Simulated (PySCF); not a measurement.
**C₂H₁₅NOSi₄: density, localisation and related maps**

```xyz
23

C     3.1634    0.7713    0.5785
Si    2.3468   -0.8585    1.1082
Si    0.7783   -1.5197   -0.4667
Si   -0.9211    0.0221   -0.8855
C    -1.8133   -0.3170   -2.5477
O     0.0158    1.3660   -1.0818
Si   -2.5326    0.3766    0.7438
N    -1.6448    0.8580    2.1452
H     3.7808    0.6306   -0.3042
H     3.7956    1.1849    1.3588
H     2.4094    1.5132    0.3332
H     1.7157   -0.6214    2.4239
H     3.4280   -1.8171    1.3920
H     1.4611   -1.9553   -1.7018
H     0.1491   -2.7731    0.0029
H    -1.1008   -0.3820   -3.3660
H    -2.5294    0.4621   -2.8021
H    -2.3553   -1.2568   -2.5142
H    -0.3507    2.2157   -1.3101
H    -3.3757   -0.8193    0.9551
H    -3.4820    1.4907    0.5766
H    -0.7958    0.3714    2.3834
H    -2.1471    1.0846    2.9884
```

Geometry: GFN2-xTB.

These are results of PBE0/pcSseg-1, SCF density, gas phase, non-relativistic (PySCF), not measurements.

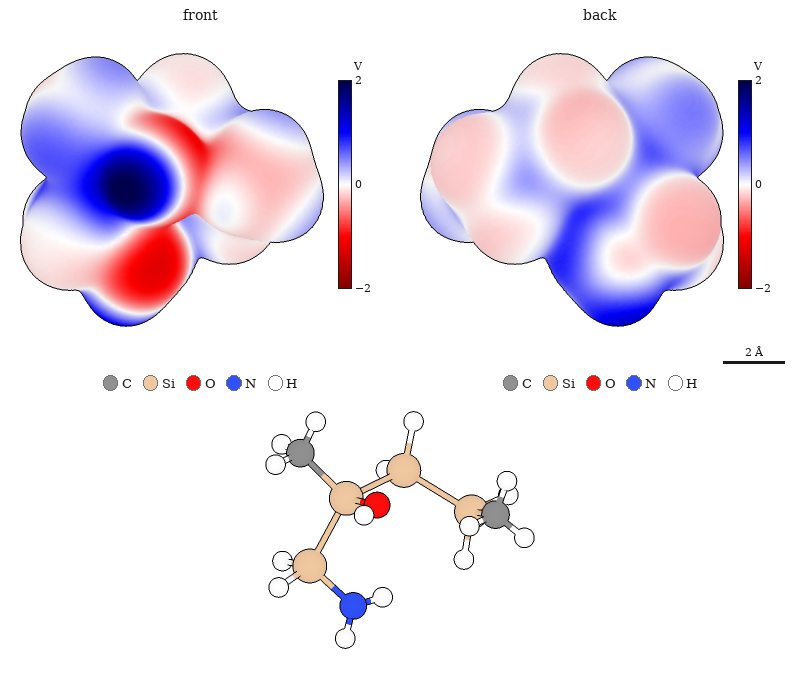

Figure 1. The electrostatic potential painted on the density surface at 0.001 e/bohr³, seen from the front and from behind; red is negative and blue positive. The bare structure is drawn below in the same view.

> Which sites attract a positive test charge, and which a negative one?

A positive charge is drawn to the negative regions and a negative charge to the positive ones. The most negative region (about −1.2 V) lies over N8, the most positive (about +1.9 V) over H19. N8 is a likely acceptor of a hydrogen bond.

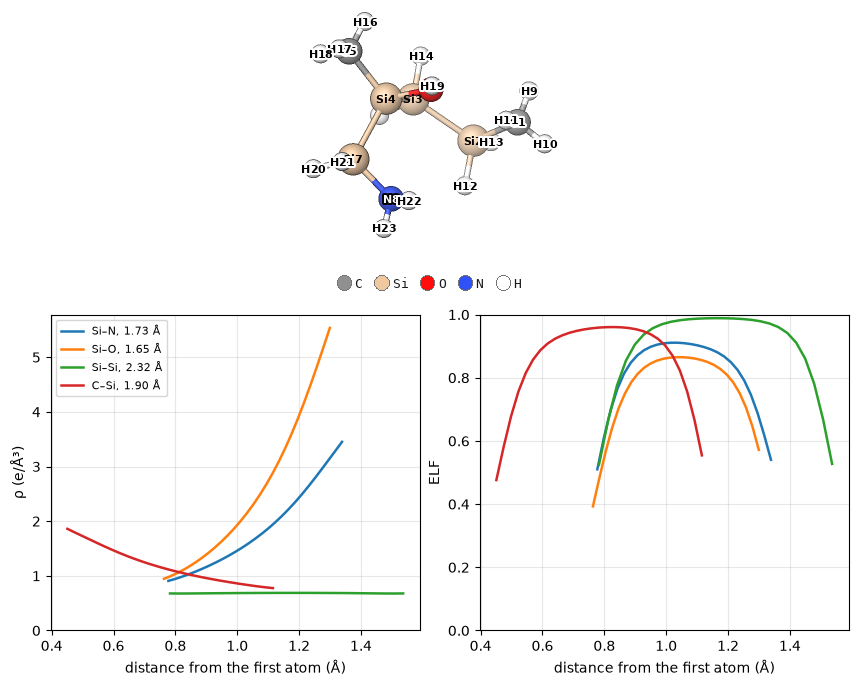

Figure 2. Electron density and ELF along straight lines between neighbouring atoms. The curves leave out the atomic cores. The structure is drawn too.

> Compare the contacts.

Si–N (1.73 Å): the density is about 1.1 e/Å³ at the midpoint; the ELF peaks at about 0.90 between the atoms, as expected for a shared but strongly polarised pair.
Si–O (1.65 Å): ρ at the midpoint is about 1.1 e/Å³; the ELF peaks at about 0.85 between the atoms; a shared but strongly polarised pair.
Si–Si (2.32 Å): ρ is about 0.69 e/Å³ halfway; the ELF peaks at about 1 between the atoms; localised, covalent bonding.
C–Si (1.90 Å): the density is about 0.91 e/Å³ at the midpoint; the ELF peaks at about 0.95 between the atoms (a shared electron pair).

Timing: the PBE0/pcSseg-1 NMR shielding run behind this (23 atoms in its input) took 2.2 min of wall time on one thread of Arm Neoverse N1, with a peak memory of 1.1 GiB. The host was shared, so the time is rough.
